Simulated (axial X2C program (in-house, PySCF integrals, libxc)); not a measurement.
# Run report: TeGa, relativistic diatomic calculation

- system: TeGa, single determinant with Ω = 1/2.
- method: PBE0, two-component X2C with atomic mean-field Coulomb and Gaunt terms, Te dyall-cv3z, Ga dyall-cv3z (cores contracted) (axial X2C program (in-house, PySCF integrals, libxc))

## Summary

- outcome: converged
- bond length rₑ: 2.437 Å
- ωₑ: 220.2 cm⁻¹
- energy at the minimum: −8733.72470 hartree
- depth below the fragments: 2.63 eV
- hardware: 1 thread of Arm Neoverse V2, 112 GiB of memory available, shared host
- wall time: 13 s
- peak memory: 0.87 GiB

## The input
```
{"zs": [52, 31], "q": 0, "bas": ["dyall-cv3z", "dyall-cv3z"], "levels": ["PBE0", "HF", "PW91"], "cc": true, "r0": 2.45, "thr": -1.0, "nmax": 110, "npts": 10, "nst": 2, "ntry": 8}
```

The line is the task of a batch: nuclear charges, charge, bases, the levels to run, a first guess of the distance and further settings. This report covers PBE0 with spin-orbit coupling. The log is that of the reference distance 2.457 Å.

Launched within a batch (the task file carries these settings):
```bash
python <driver script> task.json out
```

## Log
```
two-component X2C + atomic mean field  PBE0
basis functions 232  fitting functions 1255  grid points 5801
iter        total energy     max residual
   1      -8733.700910041     4.88e-01
   2      -8733.724626490     1.97e-03
   3      -8733.724630792     4.45e-04
   4      -8733.724632795     4.67e-04
   5      -8733.724638878     1.57e-04
   6      -8733.724639097     3.51e-05
   7      -8733.724639196     2.50e-05
   8      -8733.724639301     1.51e-05
   9      -8733.724639346     7.01e-06
  10      -8733.724639358     1.85e-06
  11      -8733.724639358     5.17e-07
converged
one-electron -12714.81667538  Coulomb 3891.68301456  exact exchange -62.27407387  xc functional -190.81300527  nuclear repulsion 347.18504843  atomic mean-field constant -4.68894783
```

## The points of the curve

```tsv
R (Å)	E (hartree)	dipole (D; origin at the first atom, positive when the second is positive)	highest filled (eV)	lowest empty (eV)
2.138	−8733.701309	1.72	−6.65	−3.97
2.236	−8733.715934	1.99	−6.49	−4.12
2.310	−8733.721644	2.19	−6.38	−4.20
2.383	−8733.724227	2.38	−6.29	−4.27
2.457	−8733.724639	2.55	−6.21	−4.32
2.543	−8733.723363	2.74	−6.15	−4.34
2.629	−8733.721048	2.88	−6.02	−4.33
2.740	−8733.717404	3.09	−5.84	−4.25
2.875	−8733.712073	3.55	−5.62	−4.09
3.071	−8733.702475	4.44	−5.35	−3.86
```

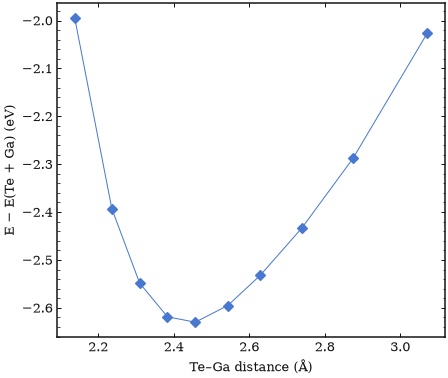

Figure 1. Energy at 10 bond lengths, for one set of occupations held fixed; the line joins the points. A polynomial of degree 6 through 9 points gives rₑ = 2.437 Å, ωₑ = 220.2 cm⁻¹, ωₑxₑ = 2.1 cm⁻¹ and Bₑ = 0.06305 cm⁻¹. The minimum lies 2.63 eV below Te + Ga, each computed as one determinant at the same level.

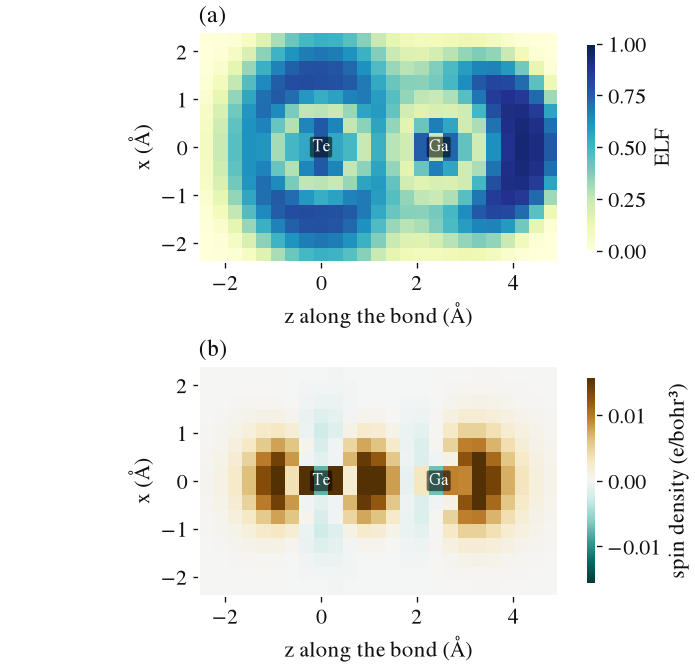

Figure 2. (a) electron localisation function; (b) spin density, in a plane that holds the axis, at 2.46 Å, on points 0.3 Å apart (one half computed, the other mirrored); the structure near the nuclei is finer than these points.

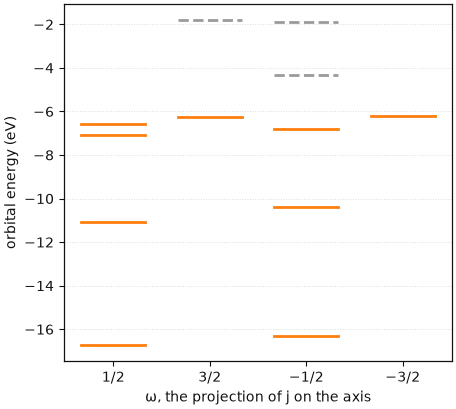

Figure 3. Orbital energies near the frontier at 2.46 Å, filled (solid) and empty (dashed). The highest filled spinor (−3/2; 79 % Te p, 16 % Ga p) lies at −6.21 eV, the lowest empty one (−1/2; 46 % Te p, 36 % Ga p) at −4.32 eV.
